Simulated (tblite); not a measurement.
**Geometry relaxation, with input and output: C4H9P2Si**

- system: C4H9P2Si, multiplicity 2
- method: GFN2-xTB geometry optimisation, gas phase (tblite 0.8.0)

It belongs to a series of runs on one base structure; here: H removed from sp2 C.

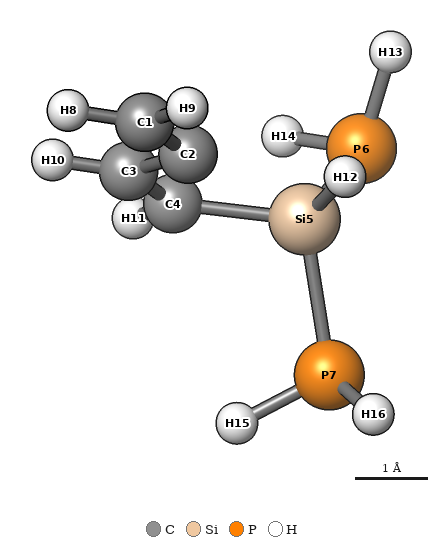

Figure 1. The structure as given in the input (ball-and-stick view, seen at a tilt; atoms are numbered from 1 in the order of the input). Bond lengths as drawn: C–C 1.34 to 1.45 Å, C–H 1.07 to 1.10 Å, C–Si 1.85 Å, H–P 1.45 to 1.48 Å, H–Si 1.46 Å and P–Si 2.21 to 2.22 Å.

Input:
```
{"job": {"kind": "relax", "xc": "GFN2-xTB", "basis": "xTB"}, "charge": 0, "multiplicity": 2}
C      2.875900     0.185000     1.219800
C      1.611400     0.136200     0.786300
C      1.376900    -0.483000    -0.500300
C      0.100700    -0.523300    -0.931000
Si    -1.202500     0.172000     0.188600
P     -2.799300    -1.365300     0.275300
P     -1.984700     1.957300    -0.849900
H      3.713300    -0.196200     0.646000
H      3.087400     0.633500     2.184600
H      2.183900    -0.873400    -1.091500
H     -0.162400    -0.978300    -1.892000
H     -0.677600     0.455200     1.519600
H     -2.515000    -2.127800     1.513000
H     -2.608900    -2.274700    -0.844400
H     -1.285800     2.104600    -2.126000
H     -1.721000     3.186900    -0.109500
```

The first line tells a small driver script what to run in tblite; the rest is the geometry in Å.

Run as:
```bash
OMP_NUM_THREADS=1 python <driver script> task.json out
```

Output:
```
step      E/eV     max force
  0    -535.95186    3.103
  1    -536.29359    1.433
  2    -536.61259    1.511
  3    -536.84761    1.308
  4    -537.02984    1.067
  5    -537.12775    0.734
  6    -537.17008    0.479
  7    -537.19797    0.413
  8    -537.22003    0.429
  9    -537.25345    0.373
 10    -537.27235    0.316
 11    -537.28862    0.245
 12    -537.29991    0.329
 13    -537.31283    0.317
 14    -537.32059    0.210
 15    -537.32432    0.109
 16    -537.32606    0.102
 17    -537.32751    0.096
 18    -537.32942    0.111
 19    -537.33167    0.121
 20    -537.33372    0.118
 21    -537.33541    0.121
 22    -537.33707    0.101
 23    -537.33868    0.102
 24    -537.33988    0.084
 25    -537.34053    0.062
 26    -537.34095    0.062
 27    -537.34159    0.076
 28    -537.34270    0.095
 29    -537.34442    0.093
 30    -537.34651    0.106
 31    -537.34878    0.140
 32    -537.35181    0.187
 33    -537.35751    0.307
 34    -537.36614    0.791
 35    -537.38557    0.563
 36    -537.44484    0.831
 37    -537.50093    1.657
 38    -537.62613    1.099
 39    -537.74696    0.883
 40    -537.86708    0.792
 41    -537.91641    0.719
 42    -537.90992    1.100
 43    -537.95800    0.395
 44    -537.96852    0.311
 45    -537.98333    0.218
 46    -537.99514    0.233
 47    -538.00181    0.191
 48    -538.00579    0.130
 49    -538.00870    0.143
 50    -538.01208    0.165
 51    -538.01709    0.237
 52    -538.02425    0.268
 53    -538.03273    0.216
 54    -538.04029    0.198
 55    -538.04605    0.173
 56    -538.05088    0.182
 57    -538.05633    0.204
 58    -538.06145    0.164
 59    -538.06498    0.159
 60    -538.06706    0.117
 61    -538.06836    0.081
 62    -538.06962    0.134
 63    -538.07129    0.157
 64    -538.07299    0.120
 65    -538.07418    0.103
 66    -538.07516    0.099
 67    -538.07646    0.115
 68    -538.07813    0.129
 69    -538.07967    0.102
 70    -538.08066    0.071
 71    -538.08137    0.062
 72    -538.08220    0.093
 73    -538.08349    0.114
 74    -538.08495    0.092
 75    -538.08609    0.070
 76    -538.08692    0.054
 77    -538.08774    0.076
 78    -538.08871    0.087
 79    -538.08999    0.074
 80    -538.09123    0.091
 81    -538.09219    0.086
 82    -538.09281    0.068
 83    -538.09329    0.047
 84    -538.09383    0.052
 85    -538.09456    0.062
 86    -538.09555    0.069
 87    -538.09662    0.088
 88    -538.09746    0.067
 89    -538.09809    0.064
 90    -538.09861    0.049
 91    -538.09912    0.062
 92    -538.09958    0.044
 93    -538.09992    0.039
 94    -538.10014    0.033
 95    -538.10034    0.032
 96    -538.10057    0.036
 97    -538.10083    0.033
 98    -538.10108    0.034
 99    -538.10129    0.034
100    -538.10145    0.026
101    -538.10158    0.027
102    -538.10170    0.024
103    -538.10180    0.022
104    -538.10190    0.027
105    -538.10199    0.022
106    -538.10208    0.024
107    -538.10215    0.014
108    -538.10220    0.014
109    -538.10224    0.017
110    -538.10230    0.017
111    -538.10239    0.023
112    -538.10252    0.023
113    -538.10266    0.028
114    -538.10280    0.037
115    -538.10294    0.044
116    -538.10316    0.051
117    -538.10350    0.069
118    -538.10397    0.091
119    -538.10440    0.068
120    -538.10477    0.053
121    -538.10503    0.043
122    -538.10531    0.053
123    -538.10563    0.064
124    -538.10610    0.056
125    -538.10654    0.046
126    -538.10684    0.042
127    -538.10684    0.080
128    -538.10726    0.051
129    -538.10759    0.055
130    -538.10972    0.098
131    -538.11256    0.176
132    -538.11461    0.095
133    -538.11695    0.063
134    -538.11775    0.080
135    -538.11820    0.051
136    -538.11884    0.081
137    -538.12010    0.117
138    -538.12129    0.099
139    -538.12208    0.219
140    -538.12348    0.058
141    -538.12419    0.068
142    -538.12496    0.062
143    -538.12564    0.060
144    -538.12645    0.051
145    -538.12686    0.065
146    -538.12727    0.061
147    -538.12782    0.077
148    -538.12890    0.134
149    -538.13096    0.121
150    -538.13282    0.185
151    -538.13218    0.391
152    -538.13591    0.168
153    -538.13702    0.063
154    -538.13792    0.126
155    -538.13832    0.046
156    -538.13867    0.038
157    -538.13908    0.037
158    -538.13936    0.038
159    -538.13984    0.053
160    -538.14057    0.057
161    -538.14137    0.078
162    -538.14186    0.173
163    -538.14272    0.059
164    -538.14319    0.048
165    -538.14347    0.033
166    -538.14362    0.032
167    -538.14377    0.021
168    -538.14390    0.019
169    -538.14399    0.022
170    -538.14411    0.028
171    -538.14421    0.024
172    -538.14428    0.015
173    -538.14432    0.014
174    -538.14436    0.014
175    -538.14440    0.012
176    -538.14444    0.011
177    -538.14447    0.015
178    -538.14451    0.018
179    -538.14456    0.025
180    -538.14462    0.026
181    -538.14469    0.029
182    -538.14477    0.021
183    -538.14491    0.036
184    -538.14512    0.046
185    -538.14547    0.047
186    -538.14592    0.052
187    -538.14637    0.090
188    -538.14668    0.120
189    -538.14709    0.061
190    -538.14742    0.036
191    -538.14762    0.040
192    -538.14771    0.028
193    -538.14782    0.025
194    -538.14792    0.022
195    -538.14802    0.019
196    -538.14810    0.023
197    -538.14817    0.028
198    -538.14829    0.031
199    -538.14848    0.042
200    -538.14871    0.053
201    -538.14895    0.048
202    -538.14924    0.071
203    -538.14955    0.072
204    -538.15006    0.055
205    -538.15035    0.021
206    -538.15056    0.031
207    -538.15070    0.028
208    -538.15081    0.026
209    -538.15094    0.025
210    -538.15105    0.045
211    -538.15114    0.038
212    -538.15122    0.043
213    -538.15132    0.032
214    -538.15145    0.022
215    -538.15163    0.030
216    -538.15187    0.044
217    -538.15215    0.048
218    -538.15243    0.040
219    -538.15269    0.027
220    -538.15289    0.030
221    -538.15303    0.026
222    -538.15313    0.043
223    -538.15326    0.029
224    -538.15345    0.029
225    -538.15356    0.040
226    -538.15377    0.031
227    -538.15422    0.048
228    -538.15493    0.072
229    -538.15589    0.098
230    -538.15703    0.103
231    -538.15869    0.113
232    -538.16075    0.204
233    -538.16238    0.193
234    -538.16696    0.136
235    -538.17054    0.199
236    -538.17383    0.200
237    -538.17767    0.130
238    -538.18014    0.163
239    -538.18172    0.075
240    -538.18304    0.187
241    -538.18548    0.126
242    -538.18668    0.087
243    -538.18785    0.158
244    -538.18883    0.098
245    -538.18931    0.060
246    -538.18992    0.085
247    -538.19046    0.063
248    -538.19102    0.055
249    -538.19156    0.060
250    -538.19220    0.069
251    -538.19298    0.072
252    -538.19333    0.042
253    -538.19361    0.039
254    -538.19389    0.043
255    -538.19410    0.043
256    -538.19436    0.031
257    -538.19454    0.027
258    -538.19468    0.031
259    -538.19482    0.025
260    -538.19495    0.019
261    -538.19502    0.021
262    -538.19508    0.021
263    -538.19513    0.017
264    -538.19516    0.012
265    -538.19520    0.016
266    -538.19525    0.017
267    -538.19531    0.019
268    -538.19536    0.020
269    -538.19541    0.025
270    -538.19546    0.028
271    -538.19553    0.025
272    -538.19562    0.023
273    -538.19573    0.026
274    -538.19586    0.028
275    -538.19600    0.035
276    -538.19617    0.029
277    -538.19631    0.028
278    -538.19643    0.027
279    -538.19654    0.023
280    -538.19663    0.027
281    -538.19673    0.029
282    -538.19684    0.029
283    -538.19696    0.023
284    -538.19704    0.019
285    -538.19708    0.011
286    -538.19709    0.009
```

Trajectory as extended XYZ (Å, eV, eV/Å), 7 of the 287 frames kept, from step=0 to step=286:
```
16
Properties=species:S:1:pos:R:3:forces:R:3 step=0 energy=-535.95186
C     2.8759    0.1850    1.2198   -1.5260   0.6580   0.8840
C     1.6114    0.1362    0.7863    2.6810  -1.0080  -1.1940
C     1.3769   -0.4830   -0.5003   -1.9640   0.5010   0.2780
C     0.1007   -0.5233   -0.9310    0.9690  -0.4470  -0.5120
Si   -1.2025    0.1720    0.1886    0.6820  -0.0870   0.1340
P    -2.7993   -1.3653    0.2753   -1.5170  -0.7370   0.4800
P    -1.9847    1.9573   -0.8499   -1.2550   1.3020  -0.8780
H     3.7133   -0.1962    0.6460   -0.0550   0.0380   0.0750
H     3.0874    0.6335    2.1846    0.2620  -0.1070  -0.1620
H     2.1839   -0.8734   -1.0915    0.4010  -0.0780  -0.0060
H    -0.1624   -0.9783   -1.8920    0.1190   0.1830   0.3390
H    -0.6776    0.4552    1.5196    0.0290   0.0290   0.1670
H    -2.5150   -2.1278    1.5130    0.2300   0.4270  -1.5790
H    -2.6089   -2.2747   -0.8444    0.4940   0.4440   1.2320
H    -1.2858    2.1046   -2.1260   -0.0100   0.0640   1.5200
H    -1.7210    3.1869   -0.1095    0.4600  -1.1830  -0.7790
16
Properties=species:S:1:pos:R:3:forces:R:3 step=48 energy=-538.00579
C     2.8631    0.2921    1.2721   -0.0830   0.0120   0.0550
C     2.0693   -0.2908    0.4406    0.0640  -0.0040   0.0160
C     1.3819   -0.8318   -0.5641    0.0650   0.0720  -0.0720
C     0.0850   -0.4985   -0.9665   -0.0330  -0.0870  -0.0130
Si   -1.2544    0.2584    0.0753    0.0500   0.0030   0.0060
P    -2.8830   -1.2710    0.5068   -0.0890   0.0020   0.0080
P    -2.1763    2.0691   -0.9524    0.0080  -0.1130   0.0640
H     3.4944    1.1209    0.9761   -0.0320  -0.0140   0.0160
H     2.9243    0.0151    2.3143    0.0160  -0.0340   0.0120
H     1.9132   -1.5822   -1.1456    0.0090   0.0480  -0.0570
H    -0.2005   -0.8453   -1.9524   -0.0400  -0.1110   0.0240
H    -0.7527    0.5849    1.4218    0.0150   0.0910  -0.0460
H    -2.0273   -2.0925    1.2148    0.0170  -0.0050   0.0130
H    -2.7457   -2.0371   -0.6369    0.0370   0.0940  -0.0240
H    -1.1737    2.1642   -1.8985    0.0010  -0.0060  -0.0230
H    -1.5253    2.9536   -0.1167   -0.0050   0.0520   0.0230
16
Properties=species:S:1:pos:R:3:forces:R:3 step=95 energy=-538.10034
C     2.7652    0.2926    1.3292    0.0080   0.0240   0.0100
C     2.1187   -0.1935    0.3271   -0.0080  -0.0290   0.0120
C     1.4771   -0.7305   -0.7130   -0.0100  -0.0070   0.0050
C     0.1048   -0.6615   -0.9589    0.0080  -0.0070   0.0070
Si   -1.1591    0.1894    0.1091    0.0020   0.0120  -0.0050
P    -2.8736   -1.1485    0.7402   -0.0090   0.0150  -0.0190
P    -2.1047    1.9277   -1.0227    0.0190  -0.0060   0.0060
H     3.1888    1.2884    1.3172   -0.0060  -0.0160   0.0050
H     2.9199   -0.2643    2.2447   -0.0020   0.0120  -0.0300
H     2.0918   -1.2683   -1.4291    0.0090   0.0000  -0.0090
H    -0.2425   -1.1587   -1.8561    0.0000   0.0100   0.0000
H    -0.5514    0.6907    1.3509    0.0020  -0.0120   0.0220
H    -2.0623   -2.1878    1.1530    0.0260   0.0050  -0.0030
H    -3.0598   -1.7145   -0.5083   -0.0060   0.0160   0.0060
H    -1.0556    2.0641   -1.9128   -0.0030  -0.0140  -0.0070
H    -1.5650    2.8835   -0.1819   -0.0300  -0.0040   0.0010
16
Properties=species:S:1:pos:R:3:forces:R:3 step=143 energy=-538.12564
C     2.8525    0.2292    1.3423   -0.0030   0.0000   0.0330
C     2.1781   -0.2819    0.3711    0.0340   0.0180  -0.0050
C     1.5263   -0.8219   -0.6612   -0.0320   0.0010  -0.0030
C     0.1660   -0.6854   -0.9400    0.0110   0.0020  -0.0180
Si   -1.0842    0.2495    0.0712    0.0080  -0.0270  -0.0150
P    -2.7039   -1.1048    0.9099    0.0150   0.0000   0.0040
P    -2.1058    1.7465   -1.2961    0.0500   0.0300  -0.0160
H     3.3163    1.2053    1.2818   -0.0160  -0.0180  -0.0290
H     2.9919   -0.2828    2.2854   -0.0200  -0.0070  -0.0130
H     2.1251   -1.4188   -1.3454   -0.0130   0.0190   0.0200
H    -0.1889   -1.1970   -1.8262   -0.0040   0.0120  -0.0020
H    -0.4668    0.9017    1.2364    0.0070  -0.0110   0.0170
H    -1.9568   -2.2601    0.7715   -0.0250   0.0140   0.0250
H    -3.3588   -1.3124   -0.2917    0.0370   0.0260  -0.0020
H    -0.9209    2.3819   -1.6291   -0.0500  -0.0060   0.0190
H    -2.3776    2.6601   -0.2914    0.0010  -0.0530  -0.0160
16
Properties=species:S:1:pos:R:3:forces:R:3 step=191 energy=-538.14762
C     2.8601    0.1361    1.3688   -0.0020  -0.0070  -0.0040
C     2.2089   -0.3507    0.3698   -0.0060   0.0000  -0.0050
C     1.5688   -0.8583   -0.6860   -0.0020  -0.0050   0.0010
C     0.2236   -0.6664   -1.0011   -0.0030   0.0090   0.0050
Si   -1.0053    0.2999    0.0030   -0.0090  -0.0040   0.0020
P    -2.6838   -0.9256    0.9186    0.0070  -0.0330  -0.0220
P    -2.0581    1.7031   -1.4282    0.0100   0.0270   0.0100
H     3.3590    1.0949    1.3207   -0.0030  -0.0090   0.0050
H     2.9463   -0.3835    2.3135   -0.0040   0.0040  -0.0010
H     2.1665   -1.4682   -1.3582   -0.0080   0.0040  -0.0020
H    -0.1288   -1.1432   -1.9075    0.0060   0.0050   0.0120
H    -0.3769    0.9878    1.1423    0.0040   0.0010  -0.0030
H    -1.9552   -2.0960    1.0254    0.0000   0.0240  -0.0050
H    -3.2326   -1.3028   -0.2961    0.0160   0.0060   0.0310
H    -1.0802    2.6788   -1.3573   -0.0250  -0.0120   0.0000
H    -2.8200    2.3030   -0.4391    0.0180  -0.0100  -0.0250
16
Properties=species:S:1:pos:R:3:forces:R:3 step=238 energy=-538.18014
C     2.6490   -0.3479    1.5819   -0.0290   0.0440   0.0070
C     2.0914   -0.5468    0.4375   -0.0550  -0.0270  -0.0680
C     1.5488   -0.7732   -0.7642    0.0540   0.0050   0.0470
C     0.2984   -0.3347   -1.1986    0.0030  -0.0230   0.0470
Si   -0.9338    0.5878   -0.1586   -0.0360   0.0100  -0.0160
P    -2.1536   -0.7482    1.2222    0.0020  -0.0250  -0.0660
P    -2.3730    1.5239   -1.6330    0.1300   0.0600   0.0780
H     3.2584    0.5235    1.7871   -0.0100  -0.0230  -0.0470
H     2.5360   -1.0236    2.4198   -0.0290  -0.0210  -0.0520
H     2.1509   -1.3474   -1.4642    0.0230   0.0160   0.0350
H     0.0053   -0.6215   -2.2010    0.0250   0.0110   0.0120
H    -0.2855    1.5348    0.7686   -0.0210   0.0140  -0.0240
H    -1.1523   -1.6916    1.3607   -0.0050   0.0040   0.0090
H    -2.7652   -1.4563    0.1980    0.0230   0.0250   0.0510
H    -1.6654    2.7130   -1.7122   -0.0710  -0.0770  -0.0080
H    -3.2170    2.0172   -0.6554   -0.0030   0.0070  -0.0040
16
Properties=species:S:1:pos:R:3:forces:R:3 step=286 energy=-538.19709
C     2.4034   -0.5563    1.6547    0.0020   0.0050   0.0000
C     1.9866   -0.6362    0.4391   -0.0010  -0.0080  -0.0040
C     1.5626   -0.7296   -0.8239    0.0040   0.0020  -0.0030
C     0.3662   -0.1983   -1.3020   -0.0040   0.0030   0.0000
Si   -0.8686    0.6936   -0.2353    0.0040  -0.0040   0.0010
P    -1.7872   -0.6127    1.3796   -0.0040  -0.0010  -0.0080
P    -2.5069    1.3666   -1.6300   -0.0070  -0.0040   0.0000
H     3.0195    0.2621    2.0010   -0.0010   0.0030   0.0000
H     2.1665   -1.3018    2.4015   -0.0010  -0.0040   0.0000
H     2.2078   -1.2616   -1.5170   -0.0010   0.0010   0.0050
H     0.1348   -0.3734   -2.3442    0.0000   0.0010   0.0030
H    -0.2545    1.7948    0.5335    0.0000   0.0010  -0.0020
H    -0.7152   -1.4811    1.4328    0.0020  -0.0010   0.0010
H    -2.4859   -1.4284    0.5060    0.0010   0.0030   0.0050
H    -1.9342    2.5956   -1.8850    0.0040   0.0040   0.0020
H    -3.3025    1.8757   -0.6220    0.0020   0.0000  -0.0020
```

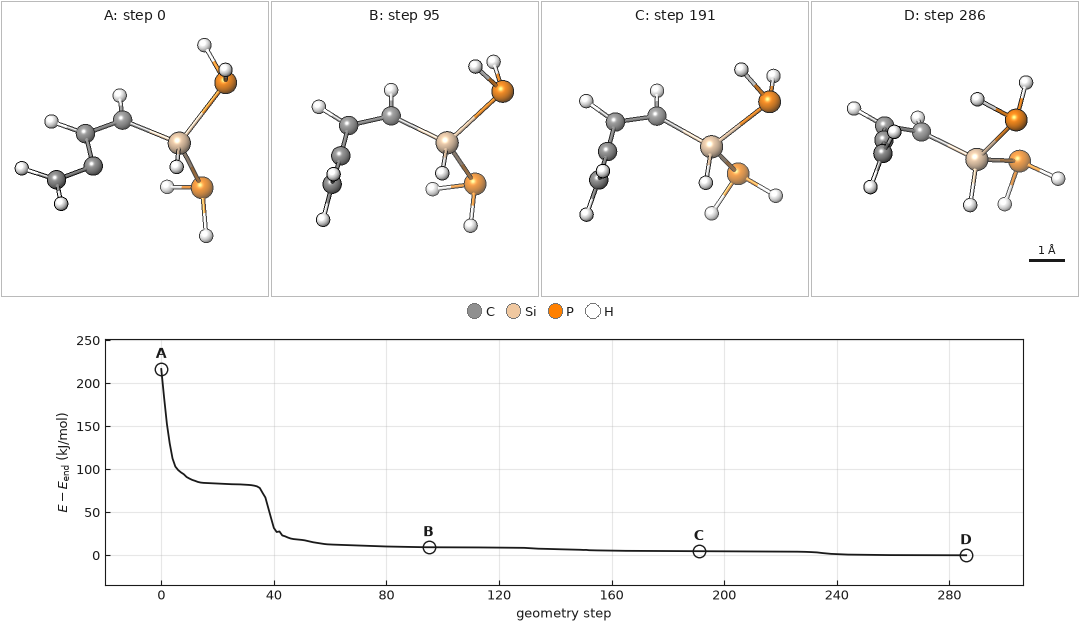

Figure 2. Frames of the relaxation (ball-and-stick view, seen at a tilt) above the curves, on which the letters mark them (steps are counted from 0).

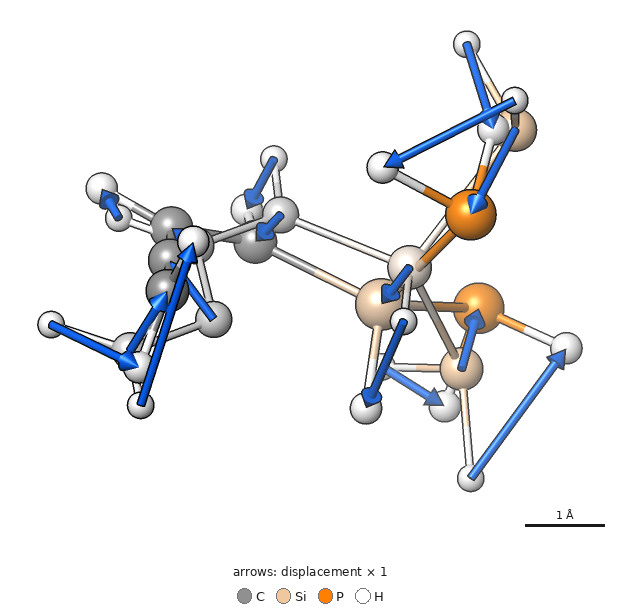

Figure 3. Start (faint) and end (solid) with the displacements as blue arrows, at true length (ball-and-stick view, seen at a tilt). The two geometries are laid on each other by the best rigid fit. H9 moves most after the best rigid fit: 2.25 Å. Largest moves by element: H 2.25 Å, P 1.60 Å, C 1.03 Å, Si 0.74 Å. Among the contacts that change: C2–C3 1.447 → 1.336 Å, P6–H13 1.481 → 1.381 Å, P7–H15 1.462 → 1.380 Å, P6–H14 1.455 → 1.384 Å. Among the angles that change: C1–C2–C3 117.2° → 179.4°, Si5–P7–H16 112.2° → 94.4°, H13–P6–H14 107.2° → 92.6°. Over 286 geometry steps the energy falls by 216.6 kJ/mol. The largest force component goes from 2.7 to 0.008 eV/Å. (Atoms are counted from 1 in the order of the input.)

Results in brief:

```csv
quantity,value
outcome,converged
total energy,−538.1971 eV
hardware,"1 CPU thread, shared host"
wall time,2.1 s
peak memory,0.18 GiB
```

Hardware used: one thread of Arm Neoverse V2. The machine was shared with other jobs.
